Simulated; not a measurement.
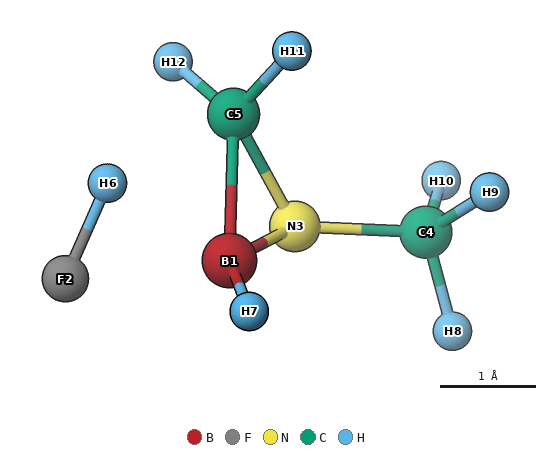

The structure as given in the input (ball-and-stick view, seen at a tilt; atoms are numbered from 1 in the order of the input). Bond lengths as drawn: B–C 1.64 Å, B–H 1.18 Å, B–N 1.38 Å, C–H 1.09 to 1.10 Å, C–N 1.43 to 1.47 Å and F–H 1.10 Å.

# Two runs on C2H7BFN

System: C2H7BFN.
Method of run 1: RKS r2SCAN0-D4/def2-TZVPP.

The geometry comes from this level: PBE0-D4/def2-TZVP. Text and figures count atoms from 1; the logs count them from 0 in places.

The input, run 1:
```yaml
crystal:
  periodic: [false, false, false]
  atoms:
    - {symbol: B, position_ang: [-0.209000, -0.627106, -0.925507]}
    - {symbol: F, position_ang: [1.117583, -1.421829, -1.757342]}
    - {symbol: N, position_ang: [0.085959, -0.295547, 0.385063]}
    - {symbol: C, position_ang: [-0.715057, 0.025952, 1.531052]}
    - {symbol: C, position_ang: [0.665350, 0.699414, -0.526837]}
    - {symbol: H, position_ang: [1.141608, -0.334836, -1.587946]}
    - {symbol: H, position_ang: [-1.158439, -0.849635, -1.597624]}
    - {symbol: H, position_ang: [-1.221636, -0.877204, 1.876237]}
    - {symbol: H, position_ang: [-1.477221, 0.785927, 1.312060]}
    - {symbol: H, position_ang: [-0.088697, 0.395845, 2.346611]}
    - {symbol: H, position_ang: [0.122258, 1.636471, -0.672022]}
    - {symbol: H, position_ang: [1.737291, 0.862549, -0.383745]}
basis:
  gaussian: {orbitals: def2-TZVPP}
hamiltonian: {xc: {name: r2SCAN0}, dispersion: d4}
```

Command:
```bash
dft run in.yaml --threads 4 --pin off --events-out ev --progress --plain --max-ram 9574MiB
```

Hardware: 4 threads of Arm Neoverse V2, 23 GiB of memory available, shared host.

Output (run 1):
```
Functional definition: r2SCAN0
  parameter a = 0.25
  parameter k0 = 0.174
  parameter k1 = 0.065
  parameter a1 = 4.9479
  exchange = (1 - a)*r2scan_x(k0 = k0, k1 = k1, a1 = a1) + a*exact_x
  correlation = r2scan_c
1253 factors; their error is unknown
mean field evaluation 1: about -7060.7422 eV, gradient 5.8e1 eV
mean field evaluation 2: about -7056.5084 eV, gradient 7.2e1 eV
mean field evaluation 4: about -7067.9672 eV, gradient 3.4e0 eV
mean field evaluation 8: about -7067.9925 eV, gradient 5.6e-1 eV
mean field evaluation 16: about -7067.9929 eV, gradient 3.1e-5 eV
mean field -7067.99290434 eV, -259.7439483768 hartree, gradient 3.1e-5 eV, S^2 0.000000; 0 other end points of the search recorded, 0 dependent functions left out
reference -7067.99291445 eV, -259.7439487483 hartree; 20, 20 occupied and 233, 233 virtual orbitals, 1253 factors
Total energy: -7068.04949221 eV, -259.7460279426 hartree
```

For run 2 the input was changed thus:
```diff
-    - {symbol: B, position_ang: [-0.209000, -0.627106, -0.925507]}
-    - {symbol: F, position_ang: [1.117583, -1.421829, -1.757342]}
-    - {symbol: N, position_ang: [0.085959, -0.295547, 0.385063]}
-    - {symbol: C, position_ang: [-0.715057, 0.025952, 1.531052]}
-    - {symbol: C, position_ang: [0.665350, 0.699414, -0.526837]}
-    - {symbol: H, position_ang: [1.141608, -0.334836, -1.587946]}
-    - {symbol: H, position_ang: [-1.158439, -0.849635, -1.597624]}
-    - {symbol: H, position_ang: [-1.221636, -0.877204, 1.876237]}
-    - {symbol: H, position_ang: [-1.477221, 0.785927, 1.312060]}
-    - {symbol: H, position_ang: [-0.088697, 0.395845, 2.346611]}
-    - {symbol: H, position_ang: [0.122258, 1.636471, -0.672022]}
-    - {symbol: H, position_ang: [1.737291, 0.862549, -0.383745]}
+    - {symbol: B, position_ang: [-0.293449, -1.255010, -0.879681]}
+    - {symbol: F, position_ang: [0.362351, -1.425190, -2.037035]}
+    - {symbol: N, position_ang: [-0.035135, -0.138205, -0.092733]}
+    - {symbol: C, position_ang: [-0.711779, 0.091986, 1.159104]}
+    - {symbol: C, position_ang: [0.922390, 0.881058, -0.451793]}
+    - {symbol: H, position_ang: [1.387706, 0.637183, -1.405255]}
+    - {symbol: H, position_ang: [-1.095892, -2.078438, -0.546688]}
+    - {symbol: H, position_ang: [-1.413040, -0.718225, 1.356944]}
+    - {symbol: H, position_ang: [-1.267977, 1.036467, 1.137871]}
+    - {symbol: H, position_ang: [0.002848, 0.144372, 1.988821]}
+    - {symbol: H, position_ang: [0.435731, 1.859184, -0.539197]}
+    - {symbol: H, position_ang: [1.706246, 0.964818, 0.309639]}
```

What does this change do to the results?

With the same method and basis, run 2 lies 97.0 kcal/mol lower.

Output (run 2):
```
Functional definition: r2SCAN0
  parameter a = 0.25
  parameter k0 = 0.174
  parameter k1 = 0.065
  parameter a1 = 4.9479
  exchange = (1 - a)*r2scan_x(k0 = k0, k1 = k1, a1 = a1) + a*exact_x
  correlation = r2scan_c
1253 factors; their error is unknown
mean field evaluation 1: about -7065.1738 eV, gradient 5.8e1 eV
mean field evaluation 2: about -7061.5433 eV, gradient 7.0e1 eV
mean field evaluation 4: about -7072.1705 eV, gradient 3.1e0 eV
mean field evaluation 8: about -7072.1948 eV, gradient 6.6e-2 eV
mean field evaluation 16: about -7072.1997 eV, gradient 3.9e-5 eV
mean field -7072.19973498 eV, -259.8985465512 hartree, gradient 3.9e-5 eV, S^2 0.000000; 0 other end points of the search recorded, 0 dependent functions left out
reference -7072.19974526 eV, -259.8985469291 hartree; 20, 20 occupied and 233, 233 virtual orbitals, 1253 factors
Total energy: -7072.25748344 eV, -259.9006687681 hartree
```

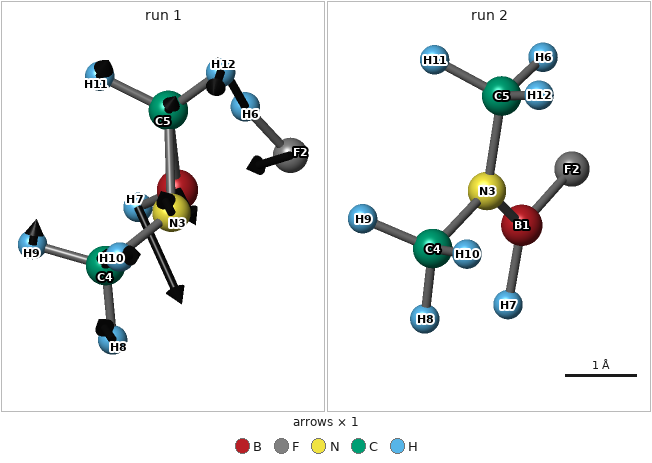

The two input geometries at one scale (ball-and-stick view, seen at an oblique angle). The black arrows on the first give the shifts of the atoms after the best rigid fit, at true length. H7 moves most after the best rigid fit: 1.58 Å. By element the largest moves are H 1.58 Å, F 0.87 Å, B 0.62 Å, N 0.52 Å, C 0.37 Å. Among the contacts that change: F2–H6 1.100 → 2.388 Å, B1–C5 1.638 → 2.495 Å, C5–H6 1.556 → 1.089 Å, B1–F2 1.756 → 1.341 Å.

The two runs side by side:

| quantity | run 1 | run 2 |
| --- | --- | --- |
| outcome | converged | converged |
| total energy (hartree) | −259.746028 | −259.900669 |
| basis functions | 253 | 253 |
| wall time (shared host) | 3.2 s | 3.6 s |
